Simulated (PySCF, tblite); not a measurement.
# C4H6O2: tautomers, NMR shifts, electronic excitations

What do calculations give for the tautomers, NMR shifts, electronic excitations of C4H6O2 (`C=COC(C)=O`)?

Computed with tblite 0.8.0 and PySCF 2.14.0 and routines of our own; the level stands in each step. Atoms count from 0.

## 1. The starting structure

12 atoms, charge 0, multiplicity 1; geometry from: start built from the parent or by distance geometry.

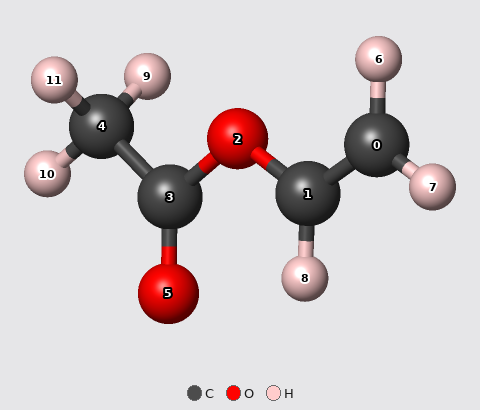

The starting geometry (carbon dark grey, oxygen red, hydrogen pink).

## 2. Optimising the geometry with GFN2-xTB

What the job is given:

```
{"job": {"kind": "relax", "xc": "GFN2-xTB", "basis": "xTB"}, "charge": 0, "multiplicity": 1}
C     -2.296500     0.159800     1.087100
C     -1.320300    -0.398700     0.402200
O     -0.113600     0.278300     0.152900
C      0.827200    -0.392900    -0.563600
C      2.017700     0.475600    -0.740800
O      0.749000    -1.564800    -0.950100
H     -2.241400     1.196300     1.430400
H     -3.213400    -0.373600     1.306100
H     -1.337500    -1.433900     0.061400
H      2.425000     0.776600     0.219400
H      2.782300    -0.073700    -1.311000
H      1.723900     1.349600    -1.337200
```

On the command line:

```sh
$ OMP_NUM_THREADS=1 python redox_run.py task.json out
```

This one command runs all jobs of the session in turn.

Log:

```text
step      E/eV     max force
  0    -536.83354    2.769
  1    -536.88028    3.242
  2    -536.93983    0.375
  3    -536.94617    0.260
  4    -536.95013    0.213
  5    -536.95197    0.132
  6    -536.95362    0.127
  7    -536.95425    0.061
  8    -536.95453    0.052
  9    -536.95477    0.042
 10    -536.95489    0.034
 11    -536.95499    0.029
 12    -536.95509    0.029
 13    -536.95517    0.035
 14    -536.95525    0.027
 15    -536.95533    0.034
 16    -536.95541    0.029
 17    -536.95547    0.021
 18    -536.95552    0.020
 19    -536.95557    0.028
 20    -536.95563    0.029
 21    -536.95569    0.023
 22    -536.95575    0.021
 23    -536.95578    0.018
 24    -536.95581    0.016
 25    -536.95586    0.019
 26    -536.95589    0.017
 27    -536.95592    0.011
 28    -536.95592    0.005
```

Relaxation path:

| step | energy from step 0 (eV) | largest force (eV/Å) |
| --- | --- | --- |
| 0 | 0.0000 | 2.7694 |
| 1 | -0.0467 | 3.2422 |
| 2 | -0.1063 | 0.3752 |
| 3 | -0.1126 | 0.2601 |
| 4 | -0.1166 | 0.2130 |
| 5 | -0.1184 | 0.1320 |
| 6 | -0.1201 | 0.1271 |
| 7 | -0.1207 | 0.0605 |
| 8 | -0.1210 | 0.0520 |
| 9 | -0.1212 | 0.0419 |
| 10 | -0.1214 | 0.0336 |
| 11 | -0.1214 | 0.0291 |
| 12 | -0.1216 | 0.0285 |
| 13 | -0.1216 | 0.0347 |
| 14 | -0.1217 | 0.0275 |
| 15 | -0.1218 | 0.0340 |
| 16 | -0.1219 | 0.0292 |
| 17 | -0.1219 | 0.0211 |
| 18 | -0.1220 | 0.0203 |
| 19 | -0.1220 | 0.0275 |
| 20 | -0.1221 | 0.0295 |
| 21 | -0.1222 | 0.0229 |
| 22 | -0.1222 | 0.0213 |
| 23 | -0.1222 | 0.0184 |
| 24 | -0.1223 | 0.0160 |
| 25 | -0.1223 | 0.0191 |
| 26 | -0.1223 | 0.0166 |
| 27 | -0.1224 | 0.0112 |
| 28 | -0.1224 | 0.0054 |

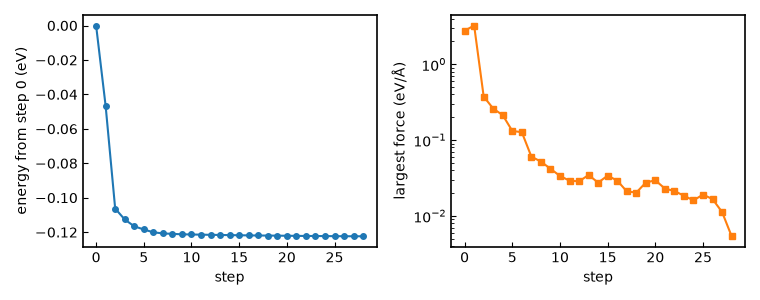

Energy and force, step by step.

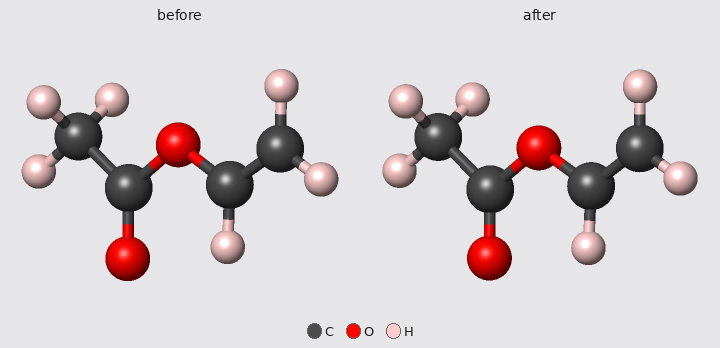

Before and after, at one scale.

Distances of close pairs at the start and the end, largest changes first:

| bond | before (Å) | after (Å) | change (Å) |
| --- | --- | --- | --- |
| C3–O5 | 1.236 | 1.200 | -0.036 |
| C1–O2 | 1.406 | 1.376 | -0.030 |
| C3–C4 | 1.484 | 1.503 | +0.019 |
| C0–H6 | 1.093 | 1.075 | -0.018 |
| C4–H10 | 1.101 | 1.085 | -0.015 |
| C4–H11 | 1.098 | 1.087 | -0.011 |
| O2–C3 | 1.360 | 1.349 | -0.011 |
| C0–H7 | 1.083 | 1.073 | -0.010 |

The next job starts from the end point, and lists it.

## 3. Harmonic vibrations with GFN2-xTB

What the job is given:

```
{"job": {"kind": "ir", "xc": "GFN2-xTB", "basis": "xTB"}, "charge": 0, "multiplicity": 1}
C     -2.283228     0.172626     1.077941
C     -1.309186    -0.422807     0.416634
O     -0.136519     0.237549     0.132065
C      0.825254    -0.416315    -0.552010
C      2.017242     0.477349    -0.754131
O      0.723779    -1.548991    -0.935253
H     -2.191790     1.190232     1.413800
H     -3.194771    -0.349831     1.296893
H     -1.349873    -1.443040     0.056154
H      2.399642     0.795604     0.212750
H      2.786511    -0.057815    -1.301662
H      1.715336     1.364067    -1.306329
```

Log:

```text
mode    cm-1     km/mol
  1     -23.7      0.51
  2      93.1      1.28
  3     151.3      5.55
  4     192.5      6.90
  5     387.1      6.40
  6     426.5      0.04
  7     564.2     11.20
  8     632.3     11.13
  9     688.4      4.28
 10     853.4     14.06
 11     868.2      7.08
 12     985.1      8.38
 13    1003.7      2.48
 14    1005.7     63.26
 15    1007.7     45.46
 16    1147.3    178.26
 17    1180.3    494.03
 18    1268.4      3.65
 19    1365.8     38.26
 20    1370.0      6.77
 21    1442.3     13.92
 22    1442.5     15.05
 23    1698.2     36.41
 24    1786.9    502.20
 25    3034.9      4.52
 26    3041.2      2.20
 27    3058.4     13.24
 28    3072.1      6.95
 29    3127.8      4.11
 30    3169.4     17.22
ZPE 239.781  H(298)-E 260.876  G(298)-E 158.386 kJ/mol  S 343.75 J/(mol K)
```

The strongest bands and the atoms that carry them (share of the mass-weighted mode):

| cm⁻¹ | km/mol | atoms |
| --- | --- | --- |
| 1006 | 63.3 | H11 20 %, H9 19 %, C3 17 %, H8 13 % |
| 1008 | 45.5 | O2 29 %, H10 20 %, H7 12 %, C4 12 % |
| 1147 | 178.3 | C1 41 %, O2 32 %, H6 10 % |
| 1180 | 494.0 | C3 60 %, O2 16 %, H10 13 % |
| 1366 | 38.3 | H9 19 %, H11 19 %, H10 16 %, H7 15 % |
| 1698 | 36.4 | C1 50 %, C0 42 % |
| 1787 | 502.2 | C3 63 %, O5 35 % |
| 3169 | 17.2 | H7 67 %, H6 23 % |

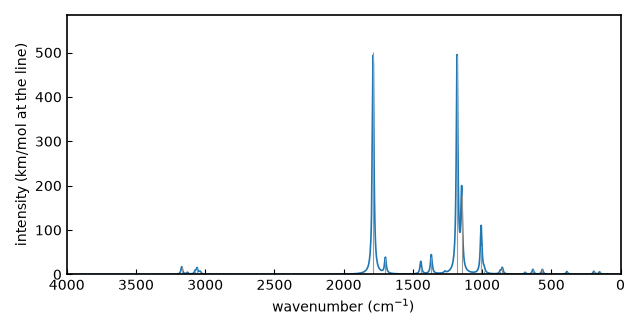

The infrared spectrum from these modes, unscaled. Lines are broadened to a width of 14 cm⁻¹ (Lorentzian).

## 4. Geometry optimisation at PBE0-D3(BJ)/def2-SVP

Settings changed since step 3:

```diff
@@ -1,2 +1,2 @@
-{"job": {"kind": "ir", "xc": "GFN2-xTB", "basis": "xTB"}, "charge": 0, "multiplicity": 1}
+{"job": {"xc": "PBE0", "basis": "def2-SVP", "d3": "d3bj", "grid": 1, "kind": "geom"}, "charge": 0, "multiplicity": 1}
 C     -2.283228     0.172626     1.077941
```

Log:

```text
step   0  E = -305.90451393  max force = 0.011848
step   1  E = -305.90551332  max force = 0.003152
step   2  E = -305.90553424  max force = 0.000683
step   3  E = -305.90553754  max force = 0.000324
optimisation converged
```

Run time: 18 s. Hardware: 1 thread of Arm Neoverse V1, shared host; peak memory 0.46 GiB.

Relaxation path:

| step | energy from step 0 (eV) | largest force component (eV/Å) |
| --- | --- | --- |
| 0 | 0.0000 | 0.6092 |
| 1 | -0.0272 | 0.1621 |
| 2 | -0.0278 | 0.0351 |
| 3 | -0.0279 | 0.0167 |

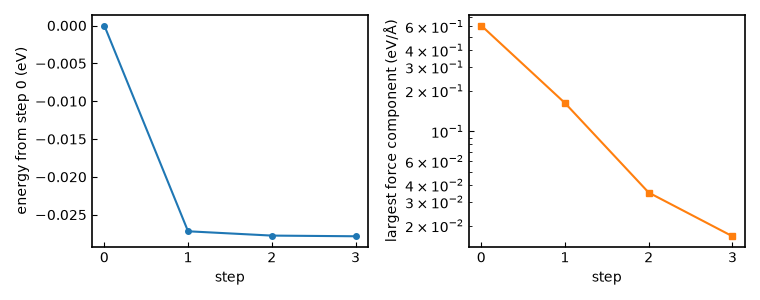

Energy and largest force along the relaxation.

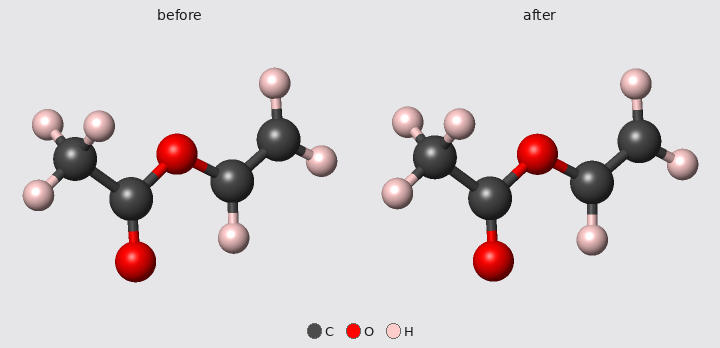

The geometry before (left) and after (right).

Distances of close pairs at the start and the end, largest changes first:

| bond | before (Å) | after (Å) | change (Å) |
| --- | --- | --- | --- |
| C0–H7 | 1.073 | 1.090 | +0.017 |
| C0–H6 | 1.075 | 1.092 | +0.017 |
| C4–H9 | 1.087 | 1.100 | +0.012 |
| C4–H11 | 1.087 | 1.100 | +0.012 |
| C0–C1 | 1.319 | 1.329 | +0.010 |
| C1–H8 | 1.083 | 1.093 | +0.010 |
| C4–H10 | 1.085 | 1.095 | +0.010 |
| O2–C3 | 1.349 | 1.358 | +0.009 |

The final coordinates are the input of the step that follows.

| at the end point | value |
| --- | --- |
| point group (found at 0.08 Å tolerance) | Cs |
| rotational constants (GHz, main isotopes) | 9.449, 2.250, 1.838 |
| dipole moment (D) | 1.70 |

## 5. Harmonic vibrations (C4H6O2): PBE0-D3(BJ)/def2-SVP

What the job is given:

```
{"job": {"xc": "PBE0", "basis": "def2-SVP", "d3": "d3bj", "grid": 2, "kind": "hessian"}, "charge": 0, "multiplicity": 1}
C     -2.300449     0.149065     1.053144
C     -1.308040    -0.443225     0.396638
O     -0.149845     0.235037     0.129731
C      0.840632    -0.409515    -0.539544
C      2.014520     0.499839    -0.730244
O      0.757197    -1.545680    -0.911091
H     -2.216662     1.183123     1.394063
H     -3.217444    -0.403362     1.258604
H     -1.323726    -1.471722     0.028212
H      2.390951     0.832003     0.248199
H      2.801554    -0.027900    -1.279158
H      1.703732     1.399671    -1.280568
```

Log:

```text
coarse grid: 10240 points
cycle   1  E = -305.6983944389  dE =  8.832e-01  |g| = 8.682e-01  |ddm| = 3.605e+00
cycle   2  E = -305.3571324396  dE =  3.413e-01  |g| = 1.590e+00  |ddm| = 2.115e+00
cycle   3  E = -305.8353903513  dE = -4.783e-01  |g| = 2.611e-01  |ddm| = 1.547e+00
cycle   4  E = -305.8483454039  dE = -1.296e-02  |g| = 7.370e-02  |ddm| = 2.524e-01
cycle   5  E = -305.8492382968  dE = -8.929e-04  |g| = 2.075e-02  |ddm| = 5.842e-02
cycle   6  E = -305.8493357117  dE = -9.741e-05  |g| = 4.404e-03  |ddm| = 1.881e-02
cycle   7  E = -305.8493393336  dE = -3.622e-06  |g| = 2.007e-03  |ddm| = 4.969e-03
final grid: 99480 points
cycle   8  E = -305.9055225893  dE = -4.922e-06  |g| = 1.291e-02  |ddm| = 2.280e-02
cycle   9  E = -305.9054687578  dE =  5.383e-05  |g| = 2.095e-02  |ddm| = 2.610e-02
cycle  10  E = -305.9055555767  dE = -8.682e-05  |g| = 2.011e-03  |ddm| = 1.700e-02
cycle  11  E = -305.9055563553  dE = -7.786e-07  |g| = 3.583e-04  |ddm| = 1.623e-03
cycle  12  E = -305.9055563800  dE = -2.467e-08  |g| = 1.037e-04  |ddm| = 3.678e-04
cycle  13  E = -305.9055563820  dE = -2.042e-09  |g| = 4.223e-05  |ddm| = 1.163e-04
cycle  14  E = -305.9055563824  dE = -4.200e-10  |g| = 9.290e-06  |ddm| = 4.145e-05
cycle  15  E = -305.9055563824  dE = -2.183e-11  |g| = 2.066e-06  |ddm| = 1.053e-05
converged SCF energy = -305.9055563824

mode    cm-1
  1      66.5
  2     101.1
  3     154.3
  4     214.6
  5     410.6
  6     455.7
  7     591.8
  8     664.1
  9     732.4
 10     866.7
 11     893.2
 12     997.7
 13    1011.6
 14    1046.7
 15    1049.7
 16    1202.2
 17    1281.8
 18    1307.1
 19    1385.2
 20    1400.1
 21    1435.4
 22    1443.2
 23    1751.1
 24    1903.5
 25    3081.1
 26    3173.7
 27    3190.7
 28    3221.8
 29    3239.2
 30    3304.1
ZPE 248.685  H(298)-E 269.046  G(298)-E 168.531 kJ/mol  S 337.13 J/(mol K)
```

Run time: 3.4 min. Hardware: 1 thread of Arm Neoverse V1, shared host; peak memory 1.6 GiB.

Zero-point energy 248.69 kJ/mol (xTB gave 239.78).

## 6. Single point (C4H6O2): wB97X-D3(BJ)/def2-TZVP

Geometry: PBE0-D3(BJ)/def2-SVP.

Settings changed since step 5:

```diff
@@ -1,2 +1,2 @@
-{"job": {"xc": "PBE0", "basis": "def2-SVP", "d3": "d3bj", "grid": 2, "kind": "hessian"}, "charge": 0, "multiplicity": 1}
+{"job": {"kind": "sp", "xc": "wB97X", "basis": "def2-TZVP", "d3": "d3bj", "grid": 2}, "charge": 0, "multiplicity": 1}
 C     -2.300449     0.149065     1.053144
```

Log:

```text
coarse grid: 10240 points
cycle   1  E = -306.5323970445  dE =  1.107e+00  |g| = 9.251e-01  |ddm| = 2.558e+00
cycle   2  E = -306.4587353954  dE =  7.366e-02  |g| = 1.203e+00  |ddm| = 1.201e+00
cycle   3  E = -306.6973018247  dE = -2.386e-01  |g| = 1.221e-01  |ddm| = 7.258e-01
cycle   4  E = -306.6994091678  dE = -2.107e-03  |g| = 6.430e-02  |ddm| = 8.737e-02
cycle   5  E = -306.7001309173  dE = -7.217e-04  |g| = 9.880e-03  |ddm| = 4.452e-02
cycle   6  E = -306.7001592607  dE = -2.834e-05  |g| = 4.295e-03  |ddm| = 1.399e-02
cycle   7  E = -306.7001645916  dE = -5.331e-06  |g| = 1.365e-03  |ddm| = 4.845e-03
final grid: 99480 points
cycle   8  E = -306.6935034613  dE = -4.541e-05  |g| = 6.648e-03  |ddm| = 4.113e-02
cycle   9  E = -306.6935024559  dE =  1.005e-06  |g| = 7.115e-03  |ddm| = 6.542e-03
cycle  10  E = -306.6935104803  dE = -8.024e-06  |g| = 4.052e-04  |ddm| = 3.524e-03
cycle  11  E = -306.6935105026  dE = -2.227e-08  |g| = 2.803e-04  |ddm| = 3.541e-04
cycle  12  E = -306.6935105161  dE = -1.355e-08  |g| = 7.186e-05  |ddm| = 1.939e-04
cycle  13  E = -306.6935105172  dE = -1.119e-09  |g| = 2.170e-05  |ddm| = 5.261e-05
converged SCF energy = -306.6935105172
```

It took 11 s on 1 thread of Arm Neoverse V1, shared host; peak memory 0.71 GiB.

## 7. Single point (C₄H₆O₂): wB97X-D3(BJ)/def2-TZVP in tetrahydrofuran

Geometry: PBE0-D3(BJ)/def2-SVP.

Settings changed since step 6:

```diff
@@ -1,2 +1,2 @@
-{"job": {"kind": "sp", "xc": "wB97X", "basis": "def2-TZVP", "d3": "d3bj", "grid": 2}, "charge": 0, "multiplicity": 1}
+{"job": {"kind": "sp", "xc": "wB97X", "basis": "def2-TZVP", "d3": "d3bj", "grid": 2, "solvent": "tetrahydrofuran"}, "charge": 0, "multiplicity": 1}
 C     -2.300449     0.149065     1.053144
```

Log:

```text
final grid: 99480 points
cycle   1  E = -306.6999337503  dE = -4.824e-04  |g| = 2.270e-02  |ddm| = 1.210e-01
cycle   2  E = -306.6999334139  dE =  3.364e-07  |g| = 2.623e-02  |ddm| = 3.402e-02
cycle   3  E = -306.7000460993  dE = -1.127e-04  |g| = 2.884e-03  |ddm| = 1.391e-02
cycle   4  E = -306.7000493000  dE = -3.201e-06  |g| = 1.604e-03  |ddm| = 7.427e-03
cycle   5  E = -306.7000499294  dE = -6.295e-07  |g| = 3.653e-04  |ddm| = 2.265e-03
cycle   6  E = -306.7000499724  dE = -4.293e-08  |g| = 1.182e-04  |ddm| = 6.560e-04
cycle   7  E = -306.7000499782  dE = -5.866e-09  |g| = 3.623e-05  |ddm| = 2.704e-04
converged SCF energy = -306.7000499782
```

Run time: 10 s. Hardware: 1 thread of Arm Neoverse V1, shared host; peak memory 0.8 GiB.

## 8. Single point (C₄H₆O₂): wB97X-D3(BJ)/def2-TZVP in acetone

Geometry: PBE0-D3(BJ)/def2-SVP.

Settings changed since step 7:

```diff
@@ -1,2 +1,2 @@
-{"job": {"kind": "sp", "xc": "wB97X", "basis": "def2-TZVP", "d3": "d3bj", "grid": 2, "solvent": "tetrahydrofuran"}, "charge": 0, "multiplicity": 1}
+{"job": {"kind": "sp", "xc": "wB97X", "basis": "def2-TZVP", "d3": "d3bj", "grid": 2, "solvent": "acetone"}, "charge": 0, "multiplicity": 1}
 C     -2.300449     0.149065     1.053144
```

Log:

```text
final grid: 99480 points
cycle   1  E = -306.7008856846  dE = -6.270e-04  |g| = 2.554e-02  |ddm| = 1.373e-01
cycle   2  E = -306.7008939131  dE = -8.229e-06  |g| = 2.903e-02  |ddm| = 3.942e-02
cycle   3  E = -306.7010325025  dE = -1.386e-04  |g| = 3.426e-03  |ddm| = 1.555e-02
cycle   4  E = -306.7010372462  dE = -4.744e-06  |g| = 1.850e-03  |ddm| = 9.198e-03
cycle   5  E = -306.7010380953  dE = -8.491e-07  |g| = 4.195e-04  |ddm| = 2.657e-03
cycle   6  E = -306.7010381530  dE = -5.772e-08  |g| = 1.397e-04  |ddm| = 7.466e-04
cycle   7  E = -306.7010381615  dE = -8.490e-09  |g| = 4.279e-05  |ddm| = 3.240e-04
converged SCF energy = -306.7010381615
```

Wall time 12 s (1 thread of Arm Neoverse V1, shared host); peak memory 0.8 GiB.

## 9. Geometry optimisation with GFN2-xTB

This step treats C4H6O2, `C=COC(=C)O`.

What the job is given:

```
{"job": {"kind": "relax", "xc": "GFN2-xTB", "basis": "xTB"}, "charge": 0, "multiplicity": 1}
C      2.417000     0.015200     0.198400
C      1.096100    -0.063500     0.493100
O      0.150100     0.540800    -0.222700
C     -1.199300     0.309900     0.028700
C     -1.718400    -0.936400     0.163800
O     -2.042200     1.380500     0.134900
H      3.156700    -0.461700     0.797700
H      2.737900     0.595500    -0.658200
H      0.757900    -0.626800     1.376700
H     -2.784700    -1.067400     0.344200
H     -1.113600    -1.824800     0.027800
H     -1.455200     2.137400    -0.015900
```

Log:

```text
step      E/eV     max force
  0    -535.79355    2.522
  1    -535.90915    1.917
  2    -535.96190    0.634
  3    -535.97811    0.375
  4    -535.98898    0.258
  5    -535.99322    0.205
  6    -535.99735    0.236
  7    -536.00034    0.175
  8    -536.00355    0.174
  9    -536.00638    0.160
 10    -536.00846    0.137
 11    -536.01000    0.127
 12    -536.01160    0.134
 13    -536.01365    0.135
 14    -536.01587    0.116
 15    -536.01789    0.137
 16    -536.01988    0.136
 17    -536.02220    0.165
 18    -536.02464    0.142
 19    -536.02672    0.123
 20    -536.02827    0.128
 21    -536.02961    0.138
 22    -536.03110    0.154
 23    -536.03268    0.119
 24    -536.03410    0.114
 25    -536.03542    0.117
 26    -536.03678    0.131
 27    -536.03813    0.131
 28    -536.03943    0.092
 29    -536.04060    0.105
 30    -536.04153    0.093
 31    -536.04218    0.066
 32    -536.04258    0.049
 33    -536.04283    0.037
 34    -536.04302    0.033
 35    -536.04317    0.031
 36    -536.04333    0.042
 37    -536.04350    0.036
 38    -536.04365    0.033
 39    -536.04375    0.021
 40    -536.04381    0.025
 41    -536.04388    0.030
 42    -536.04397    0.029
 43    -536.04407    0.027
 44    -536.04416    0.027
 45    -536.04424    0.029
 46    -536.04433    0.033
 47    -536.04444    0.031
 48    -536.04454    0.022
 49    -536.04461    0.022
 50    -536.04466    0.019
 51    -536.04472    0.025
 52    -536.04478    0.022
 53    -536.04482    0.019
 54    -536.04484    0.017
 55    -536.04486    0.012
 56    -536.04489    0.019
 57    -536.04493    0.023
 58    -536.04497    0.020
 59    -536.04501    0.021
 60    -536.04505    0.016
 61    -536.04508    0.020
 62    -536.04512    0.020
 63    -536.04515    0.015
 64    -536.04518    0.017
 65    -536.04522    0.020
 66    -536.04529    0.026
 67    -536.04539    0.028
 68    -536.04546    0.022
 69    -536.04552    0.017
 70    -536.04556    0.017
 71    -536.04560    0.017
 72    -536.04564    0.013
 73    -536.04567    0.011
 74    -536.04569    0.012
 75    -536.04571    0.014
 76    -536.04574    0.021
 77    -536.04580    0.025
 78    -536.04587    0.021
 79    -536.04592    0.013
 80    -536.04594    0.011
 81    -536.04595    0.008
```

Step by step: (not every step is listed)

| step | energy from step 0 (eV) | largest force (eV/Å) |
| --- | --- | --- |
| 0 | 0.0000 | 2.5224 |
| 1 | -0.1156 | 1.9168 |
| 2 | -0.1684 | 0.6337 |
| 3 | -0.1846 | 0.3745 |
| 4 | -0.1954 | 0.2584 |
| 5 | -0.1997 | 0.2048 |
| 6 | -0.2038 | 0.2364 |
| 7 | -0.2068 | 0.1746 |
| 8 | -0.2100 | 0.1741 |
| 14 | -0.2223 | 0.1163 |
| 20 | -0.2347 | 0.1281 |
| 26 | -0.2432 | 0.1305 |
| 32 | -0.2490 | 0.0494 |
| 38 | -0.2501 | 0.0326 |
| 44 | -0.2506 | 0.0270 |
| 50 | -0.2511 | 0.0186 |
| 56 | -0.2513 | 0.0189 |
| 62 | -0.2516 | 0.0199 |
| 68 | -0.2519 | 0.0220 |
| 74 | -0.2521 | 0.0117 |
| 76 | -0.2522 | 0.0214 |
| 77 | -0.2523 | 0.0249 |
| 78 | -0.2523 | 0.0209 |
| 79 | -0.2524 | 0.0130 |
| 80 | -0.2524 | 0.0112 |
| 81 | -0.2524 | 0.0083 |

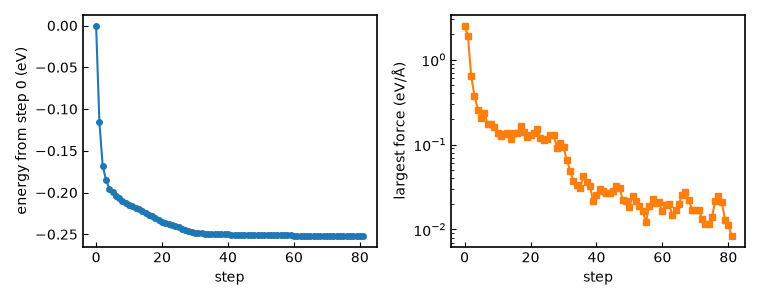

Energy and force, step by step.

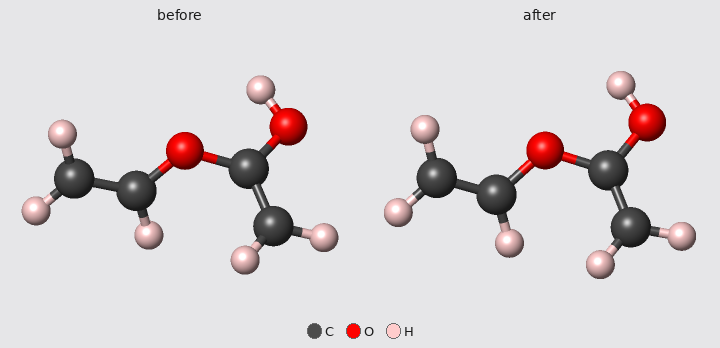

Before and after, at one scale.

Close pairs (by a distance rule), those that changed most:

| bond | before (Å) | after (Å) | change (Å) |
| --- | --- | --- | --- |
| C0–C1 | 1.356 | 1.321 | -0.034 |
| C1–O2 | 1.331 | 1.364 | +0.033 |
| C3–C4 | 1.357 | 1.326 | -0.030 |
| O2–C3 | 1.392 | 1.368 | -0.024 |
| C1–H8 | 1.101 | 1.083 | -0.019 |
| C4–H9 | 1.089 | 1.071 | -0.018 |
| C3–O5 | 1.367 | 1.352 | -0.015 |
| C4–H10 | 1.083 | 1.071 | -0.012 |

The next job starts from the end point, and lists it.

(Part 1 of 3 ends here.)
